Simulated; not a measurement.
**Single-point calculation of SiF₂**

System: SiF₂ (6 atoms in the cell).
Method: DFT, PBE, plane waves, PAW, spin-polarised.

The structure was made by swapping elements on the sites of another compound; it need not be a known phase.

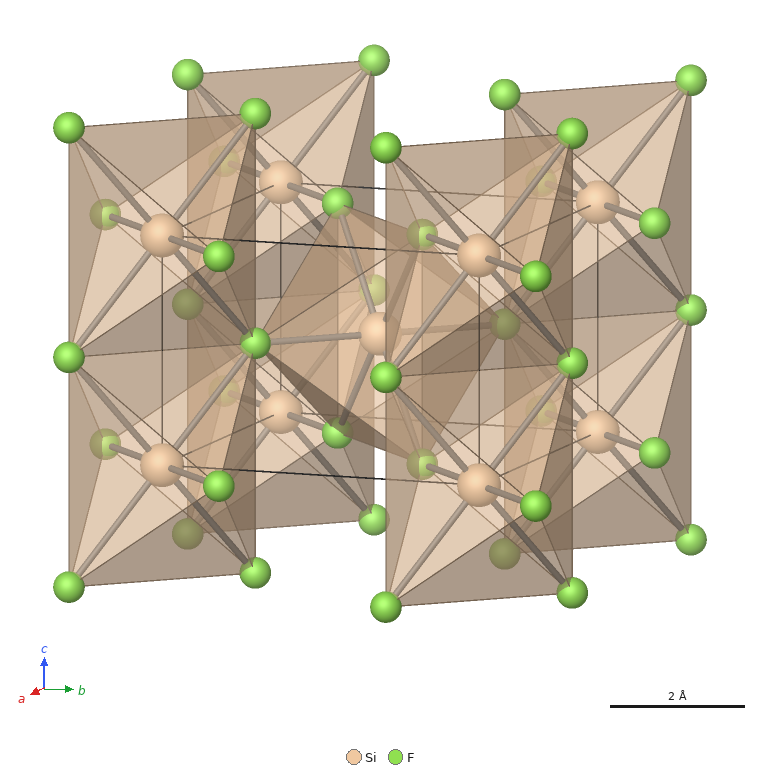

*The structure (polyhedral view of the cell of the calculation, seen slightly off an axis; polyhedra are completed across the faces of the cell).*

## Input
```yaml
crystal:
  lattice:
    - [5.0702199777, 0.0, 0.0]
    - [0.0, 5.0779520631, 0.0]
    - [0.0, 0.0, 3.4944232735]
  atoms:
    - { symbol: Si, position: [0.0, 0.0, 0.0] }
    - { symbol: Si, position: [0.5, 0.5, 0.5] }
    - { symbol: F, position: [0.286224342, 0.2862567251, 0.0] }
    - { symbol: F, position: [0.713775658, 0.7137432749, 0.0] }
    - { symbol: F, position: [0.786224342, 0.2137432749, 0.5] }
    - { symbol: F, position: [0.213775658, 0.7862567251, 0.5] }
basis:
  ecutwfc: 420
kpoints:
  mp_grid: { grid: [6, 6, 8] }
hamiltonian:
  xc: pbe
scf:
  occupations: { method: gaussian, width: 0.02 }
  mixing: { preconditioner: ldos }
output:
  forces: true
  eigenvalues: true
  stress: true
magnetization:
  spin_polarized: true
```

Run on 1 thread of Intel Xeon (Granite Rapids), 192 GiB of memory available, shared host.

Launched with:
```bash
dft run input.yaml --threads 1 --pin off --max-ram 2560MiB --backend cpu --events-out ev --progress --plain --runs-dir out
```

## The program's output
```
Engine: dft, x86_64-unknown-linux-gnu
Pseudopotentials: kind: paw
Pseudopotential: Si, paw, valence charge 4, recommended cutoff 420 eV (normal), Si.paw
Pseudopotential: F, paw, valence charge 7, recommended cutoff 420 eV (normal), F.paw
Functional definition: PBE
  parameter kappa = 0.804
  parameter beta = 0.06672455060314922
  exchange = pbe_x(kappa = kappa, mu = beta*pi^2/3)
  correlation = pbe_c(beta = beta)
Crystal: 6 atoms, lattice volume = 89.969 Å³
Basis set: ecut = 420 eV, 1751 PW (Γ), exchange–correlation on 72×72×48 points (8 copies of the dense FFT grid, shifted against one another)
Bands: 24, of which v1, the nominal top of the filled ones, is band 18 counted from 1 (17 counted from 0)
Symmetry: 8 space group operations
Space group: Pnnm (ITA 58), of the structure as read, at distance tolerance 4.5e-5 Å
k-points: 80 of 288
Non-local potential: Si, projectors of the file, l = 0: 2, l = 1: 2, l = 2: 2
Non-local potential: F, projectors of the file, l = 0: 2, l = 1: 2, l = 2: 1
PAW form: soft (Blöchl's): semilocal exchange-correlation on the pseudo side does not see the compensation charge
PAW one-centre angular grid: Si, 110 points (default); XC on 64 Gauss nodes
PAW one-centre angular grid: F, 110 points (default); XC on 64 Gauss nodes
Initial density: superposition of atomic densities (chi_scale 0.1, normalization cell, long waves kept (reshape's long-wave potential 0.02 eV rms))
Initial wavefunctions: pseudopotential atomic-orbital guess
Functional: x = pbe(κ = 0.804, μ = 0.2195149727645171), c = pbe(β = 0.06672455060314922)
spin=Collinear: LDOS preconditioning applied to the charge; magnetization (m = ρ↑ − ρ↓) channel mixes plain (no charge-response kernel on spin).
iter 1 solved again at ethr=6.59e-4 eV; its pass at ethr=3.10e-3 eV (dr2=2.37e-1 eV) is discarded
SCF iter   1: F=—  HF=-4503.151698 eV  |F-HF|=—  |Δ(HF+E_count)|=         —  Δρ=1.47e-2 (↑1.18e-2 ↓1.47e-2)  dr2=1.83e-1  dr2_m=2.58e-2  M=0.515 μB ∫|m|=0.515 μB  ethr=6.59e-4  ⟨swp⟩=1.0  Hψ=11669  notcnv=0
Mixer restart at iter 1: flushing history
SCF iter   2: F=—  HF=-4503.778740 eV  |F-HF|=—  |Δ(HF+E_count)|=         —  Δρ=1.31e-2 (↑1.31e-2 ↓1.19e-2)  dr2=2.37e-1  dr2_m=2.42e-2  M=0.000 μB ∫|m|=0.039 μB  β_m=0.30  ethr=5.08e-4  ⟨swp⟩=4.0  Hψ=8020  notcnv=0  defer=12
Mixer restart at iter 2: flushing history
SCF iter   3: F=—  HF=-4503.835135 eV  |F-HF|=—  |Δ(HF+E_count)|=         —  Δρ=8.25e-3 (↑8.25e-3 ↓8.25e-3)  dr2=9.36e-2  dr2_m=0.00e0  M=0.000 μB ∫|m|=0.000 μB  β_m=0.30  ethr=5.08e-4  ⟨swp⟩=6.0  Hψ=6008  notcnv=0  defer=152
SCF iter   4: F=—  HF=-4503.860800 eV  |F-HF|=—  |Δ(HF+E_count)|=   2.57e-2  Δρ=5.74e-3 (↑5.74e-3 ↓5.74e-3)  dr2=4.58e-2  dr2_m=0.00e0  M=0.000 μB ∫|m|=0.000 μB  β_m=0.65  ethr=2.60e-4  ⟨swp⟩=1.0  Hψ=2560  notcnv=0  defer=152
SCF iter   5: F=—  HF=-4503.891598 eV  |F-HF|=—  |Δ(HF+E_count)|=   3.08e-2  Δρ=3.95e-4 (↑3.95e-4 ↓3.95e-4)  dr2=3.04e-4  dr2_m=0.00e0  M=0.000 μB ∫|m|=0.000 μB  β_m=0.67  ethr=1.27e-4  ⟨swp⟩=3.0  Hψ=3514  notcnv=0  defer=152
SCF iter   6: F=—  HF=-4503.891661 eV  |F-HF|=—  |Δ(HF+E_count)|=   6.31e-5  Δρ=3.03e-4 (↑3.03e-4 ↓3.03e-4)  dr2=2.24e-4  dr2_m=0.00e0  M=0.000 μB ∫|m|=0.000 μB  β_m=0.54  ethr=8.45e-7  ⟨swp⟩=2.0  Hψ=3260  notcnv=0  defer=152
SCF iter   7: F=—  HF=-4503.891612 eV  |F-HF|=—  |Δ(HF+E_count)|=   4.94e-5  Δρ=4.82e-5 (↑4.82e-5 ↓4.82e-5)  dr2=2.80e-6  dr2_m=0.00e0  M=0.000 μB ∫|m|=0.000 μB  β_m=0.71  ethr=6.23e-7  ⟨swp⟩=2.0  Hψ=2755  notcnv=0  defer=152
SCF iter   8: F=—  HF=-4503.891622 eV  |F-HF|=—  |Δ(HF+E_count)|=   9.66e-6  Δρ=3.73e-6 (↑3.73e-6 ↓3.73e-6)  dr2=1.94e-8  dr2_m=0.00e0  M=0.000 μB ∫|m|=0.000 μB  β_m=0.78  ethr=2.78e-10  ⟨swp⟩=8.0  Hψ=9546  notcnv=0
SCF iter   9: F=-4503.891622 eV  HF=-4503.891622 eV  |F-HF|=1.16e-9  |Δ(HF+E_count)|=   5.68e-8  Δρ=5.72e-7 (↑5.72e-7 ↓5.72e-7)  dr2=5.90e-10  dr2_m=0.00e0  M=0.000 μB ∫|m|=0.000 μB  ethr=5.40e-11  ⟨swp⟩=1.2  Hψ=5172  notcnv=0
SCF 1 converged in 9 iterations: F = -4503.891622 eV  dr2 = 5.90e-10
  greatest PAW one-centre occupation: 0.934 electrons in one spin orbital (limit 2), on the F atom at site 5 (counted from 0), in its partial waves of l = 0
```

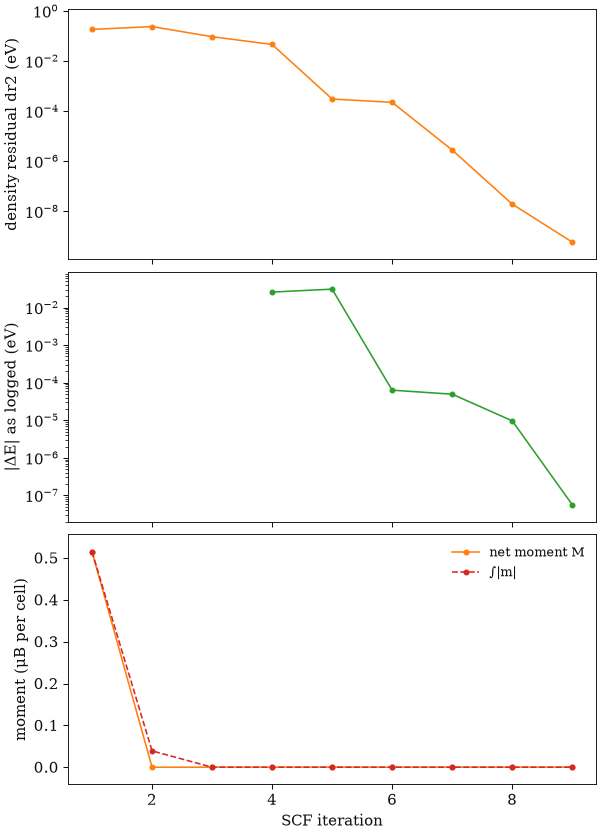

*Convergence of the self-consistent field: density residual dr2, size of the energy change and magnetic moment against the SCF iteration.*

The residual falls almost steadily, with no more than small rises. The net moment goes from 0.5 to 0.0 μB per cell, and ∫|m| falls to zero.

```
SCF converged after 9 iterations
Magnetization: 0.0000 μB (18.0000 up, 18.0000 down)
Absolute magnetization: 0.0000 μB (∫|ρ↑−ρ↓|)
Spin contamination: 0.0000 ħ² per cell (⟨S²⟩ above its minimum at these occupations)
Per-site moments (μB) at R_I (Å): [(0.0, 0.8472821813720407), (0.0, 0.8472821813720405), (0.0, 0.8472821813720407), (0.0, 0.8472821813720407), (0.0, 0.8472821813720407), (0.0, 0.8472821813720405)]
Free energy (F): -4503.891622 eV
Harris-Foulkes:  -4503.891622 eV  (|F-HF|=1.16e-9)
Internal energy: -4503.891622 eV  (E = F + TS)
E sigma→0 (E₀):  -4503.891622 eV
Fermi energy:    4.980152 eV
--- Per-component energies (eV) ---
  E_band       = -195.820246
  E_kinetic    = 892.523551
  E_local      = -2686.162606  (includes V_loc(G=0)·N_el)
  E_nonlocal   = 346.631487
  E_hartree    = 1006.053870
  E_xc         = -426.391159
  E_vxc        = -497.539880  (∫ρ·V_xc dr)
  E_paw        = -1821.982879  (= ΣΔE_a)
  E_vpaw       = -263.389541  (= ΣTr[D̂ρ^β])
  E_aug_tail   = 0.008220  (compensation charges beyond the density's cutoff)
  E_ewald      = -1814.572104
  E_smearing   = -0.000000  (= −TS)
  E_closure    = 0.000000  (closes the sum)
  Σ components = -4503.891622   (vs F -4503.891622, Δ=0.00e0)
--- Forces (eV/Å), atoms counted from 1 ---
  atom   1  Si    -0.00000000    -0.00000000     0.00000000
  atom   2  Si    -0.00000000     0.00000000     0.00000000
  atom   3  F     -0.00015789    -0.00016664     0.00000000
  atom   4  F      0.00015789     0.00016664     0.00000000
  atom   5  F     -0.00015789     0.00016664     0.00000000
  atom   6  F      0.00015789    -0.00016664     0.00000000
  max |Σ_I F_I| component: 0.00e0 eV/Å
--- Stress (GPa, compression-positive) ---
        0.017514      -0.000000       0.000000
       -0.000000      -0.008865       0.000000
        0.000000       0.000000      -0.004676
  P = ⅓ Tr σ = 0.0013 GPa (0.013 kbar)
--- Band table (eV; the first three rows and the last of 160) ---
  k-point 0 ↑: bands = ["-20.1644", "-19.7539", "-19.7520", "-19.5979", "-5.7182", "-2.6062", "-2.6035", "-2.0675", "-1.7704", "-1.7609", "-1.1376", "-1.1340", "-1.1024", "-0.7973", "-0.4788", "-0.4747", "-0.1688", "4.0646", "5.8771", "5.8791", "7.8919", "9.7792", "10.0954", "10.1033"]
  k-point 1 ↑: bands = ["-20.1356", "-19.7473", "-19.7455", "-19.6111", "-5.6245", "-2.5626", "-2.5600", "-2.1711", "-2.1364", "-1.6951", "-1.6588", "-1.2946", "-1.2913", "-0.5074", "-0.5037", "-0.2210", "0.1005", "4.0830", "6.1787", "6.1810", "7.6472", "9.1661", "10.0753", "10.0831"]
  k-point 2 ↑: bands = ["-20.0562", "-19.7313", "-19.7299", "-19.6528", "-5.3544", "-2.9831", "-2.4493", "-2.4471", "-2.3830", "-1.9278", "-1.6383", "-1.6362", "-1.5089", "-0.5851", "-0.5823", "-0.3742", "1.1588", "4.0338", "6.9158", "6.9189", "7.1997", "8.2039", "10.0087", "10.0162"]
  k-point 79 ↓: bands = ["-19.8031", "-19.8031", "-19.7285", "-19.7285", "-4.8821", "-4.8821", "-2.6074", "-2.6074", "-2.2114", "-2.2114", "-1.3803", "-1.3803", "-0.5666", "-0.5666", "-0.4487", "-0.4487", "2.2201", "2.2201", "7.3387", "7.3387", "8.0999", "8.0999", "8.9617", "8.9617"]
```

## Summary

- outcome: converged
- space group (tolerance 0.01 Å): P4₂/mnm (136)
- electrons treated: 36
- free energy: −4503.8916 eV
- Fermi energy: 4.980 eV
- gap on the k-point mesh: 1.79 eV
- net moment of the cell: 0.00 μB
- integrated absolute moment: 0.00 μB
- pressure: 0.00 GPa
- largest force (length of the vector): under 0.001 eV/Å
- wall time: 6 s
- peak memory: 0.56 GiB

## Remarks

Settings chosen away from the usual ones: scf.mixing.preconditioner set to ldos; magnetization set to {"spin_polarized": true}. The program warns: spin is on but no starting moments are given.
